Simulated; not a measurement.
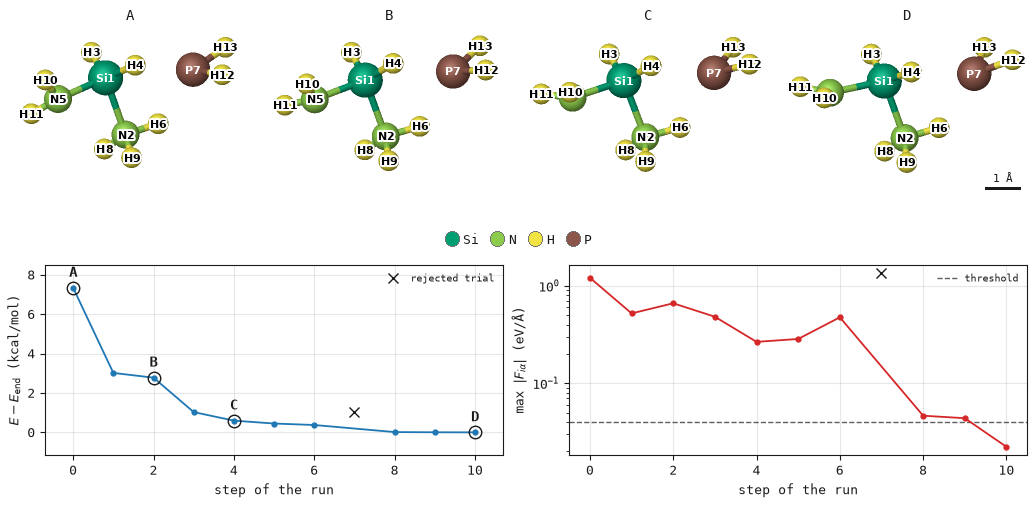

Frames of a constrained relaxation of SiPN$_{2}$H$_{9}$, marked on the history of the run. Style: ball-and-stick. Shown at a tilt.

The reaction that was planned forms Si1–P7, N2–H6 and breaks Si1–N2, H6–P7 (atoms numbered from 1 in input order).

Theory: RKS PBE0-D4/def2-SVP. (held fixed: the distance between atoms 1 (Si) and 7 (P), the distance between atoms 2 (N) and 6 (H), the distance between atoms 1 (Si) and 2 (N), the distance between atoms 6 (H) and 7 (P), counting from 1; force threshold 0.04 eV/Å; at most 150 steps)

### What happens along the run?

The largest move after the best rigid fit is that of H11, 0.84 Å. By element the largest moves are H 0.84 Å, N 0.29 Å, P 0.25 Å, Si 0.11 Å. Near-neighbour distances that change, for instance: P7–H13 1.362 → 1.423 Å, P7–H12 1.366 → 1.423 Å, Si1–H3 1.453 → 1.486 Å, N2–H8 1.013 → 1.022 Å. Bond angles that change, for instance: H3–Si1–N5 111.3° → 100.9°, N2–Si1–N5 96.2° → 104.0°, H12–P7–H13 92.7° → 98.0°. Groups turn about Si1–N5 by about 45°. The energy falls by 7.33 kcal/mol in 9 accepted moves (10 points after the start). The largest force component goes from 1.2 to 0.022 eV/Å. The line search rejected the trial step at point 7 of the run. Cost: 11 s on 8 threads of Arm Neoverse V2, on a shared host. From step 0 to 2: H11 moves most (0.31 Å), energy −4.56 kcal/mol. From step 2 to 4: H11 moves most (0.33 Å), energy −2.18 kcal/mol. From step 4 to 10: H atoms move most (0.23 Å), energy −0.59 kcal/mol.
